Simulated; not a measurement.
## Single-point calculation of C₂H₂AlF₂

- system: C₂H₂AlF₂, multiplicity 2
- method: HF/def2-SVP, UHF

The geometry was optimised with r2SCAN/def2-SVP.

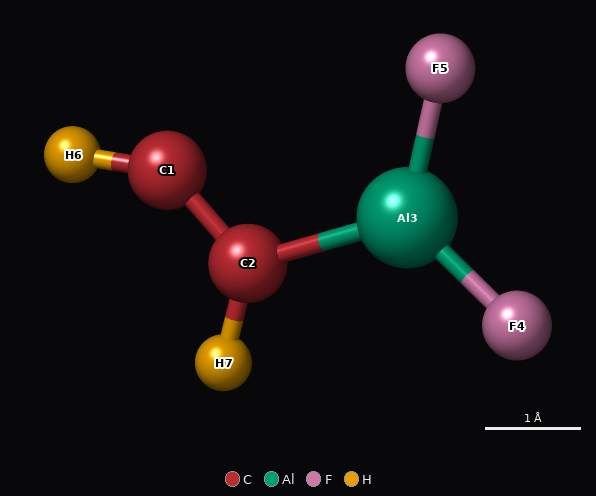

Figure 1. The input geometry (ball-and-stick view, seen at a tilt; atoms are numbered from 1 in the order of the input). Sticks mark near contacts. Bond lengths as drawn: Al–C 1.92 Å, Al–F 1.66 Å, C–C 1.32 Å and C–H 1.09 to 1.11 Å.

Input file:
```yaml
crystal:
  periodic: [false, false, false]
  atoms:
    - {symbol: C, position_ang: [0.387789, -0.075569, 1.291801]}
    - {symbol: C, position_ang: [-0.280364, -0.649949, 0.312941]}
    - {symbol: Al, position_ang: [-0.273906, 0.251295, -1.386651]}
    - {symbol: F, position_ang: [-1.074188, -0.362572, -2.701437]}
    - {symbol: F, position_ang: [0.536008, 1.679483, -1.597052]}
    - {symbol: H, position_ang: [0.630933, -0.231733, 2.346954]}
    - {symbol: H, position_ang: [-0.815472, -1.606755, 0.479545]}
basis:
  gaussian: {orbitals: def2-SVP}
magnetization: {spin_polarized: true, initial_magnetization: 1}
hamiltonian: {xc: hf}
```

Launch command:
```bash
dft run input.yaml --threads 1 --pin off --max-ram 3480MiB --events-out events.jsonl --progress --plain --runs-dir runs
```

The program's output:
```
Functional definition: HF
  name "HF"
  exchange = exact_x
  correlation = 0
810 factors; integrals over basis functions are off by at most 8.6e-4 eV
mean field evaluation 1: about -14077.2773 eV, gradient 2.9e1 eV
mean field evaluation 2: about -14077.3352 eV, gradient 2.9e1 eV
mean field evaluation 4: about -14081.1121 eV, gradient 2.8e0 eV
mean field evaluation 8: about -14081.2705 eV, gradient 6.2e-1 eV
mean field evaluation 16: about -14081.3469 eV, gradient 2.4e-4 eV
mean field -14081.34685637 eV, -517.4799522917 hartree, gradient 1.7e-5 eV, S^2 0.942556; 0 other end points of the search recorded, 0 dependent functions left out
reference -14081.34685637 eV, -517.4799522917 hartree; 23, 22 occupied and 61, 62 virtual orbitals, 810 factors
Total energy: -14081.34685637 eV, -517.4799522917 hartree
```

Summary:

```csv
quantity,value
outcome,converged
total energy,−517.479952 hartree
basis functions,84
⟨S²⟩,0.943
SCF solution under orbital rotations,stable
hardware,"1 thread of Arm Neoverse V1, 24 GiB of memory available, shared host"
wall time,1.4 s
peak memory,0.15 GiB
```

Remarks:

⟨S²⟩ is 0.94 against 0.75 for a pure state: the solution is spin-contaminated.
